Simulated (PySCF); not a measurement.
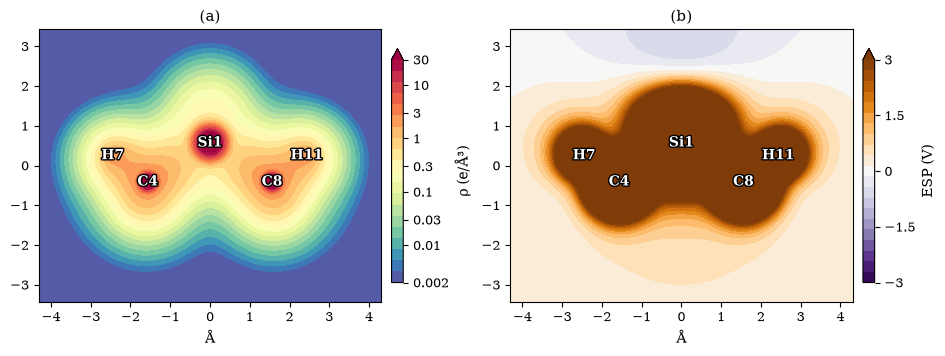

Figure 1: C₂H₆F₂Si (SiF2Me2). (a) electron density; (b) molecular electrostatic potential on the plane of atoms C4, Si1 and C8.

Geometry: PBE0-D3(BJ)/def2-SVP.

All numbers below come from PySCF, PBE0/def2-SVPD, SCF density, gas phase.

```yaml
atoms:
  - { symbol: Si, position_ang: [0.5206, -0.0127, 0.4080] }
  - { symbol: F, position_ang: [0.4823, -0.0152, 2.0303] }
  - { symbol: F, position_ang: [2.0949, -0.0267, 0.0163] }
  - { symbol: C, position_ang: [-0.2383, 1.5589, -0.2038] }
  - { symbol: H, position_ang: [-1.2953, 1.6240, 0.0973] }
  - { symbol: H, position_ang: [-0.1909, 1.6158, -1.3022] }
  - { symbol: H, position_ang: [0.2889, 2.4330, 0.2073] }
  - { symbol: C, position_ang: [-0.2661, -1.5690, -0.2084] }
  - { symbol: H, position_ang: [-0.2535, -1.6068, -1.3086] }
  - { symbol: H, position_ang: [-1.3136, -1.6339, 0.1242] }
  - { symbol: H, position_ang: [0.2689, -2.4528, 0.1706] }
```

What do the fields say about this system?

Answer. The plane passes through Si, C and H nuclei.
C–Si (1.85 Å): the density is about 1 e/Å³ at the midpoint.
C–H (1.10 Å): ρ at the midpoint is about 1.9 e/Å³.
Outside the dense part of the molecule the potential is most negative (−0.7 V) near F3, which lies off the plane.

The TDDFT PBE0/def2-SVPD run behind this (11 atoms in its input) took 40 s of wall time on one thread of AMD EPYC, with a peak memory of 0.73 GiB. The host was shared with other jobs.
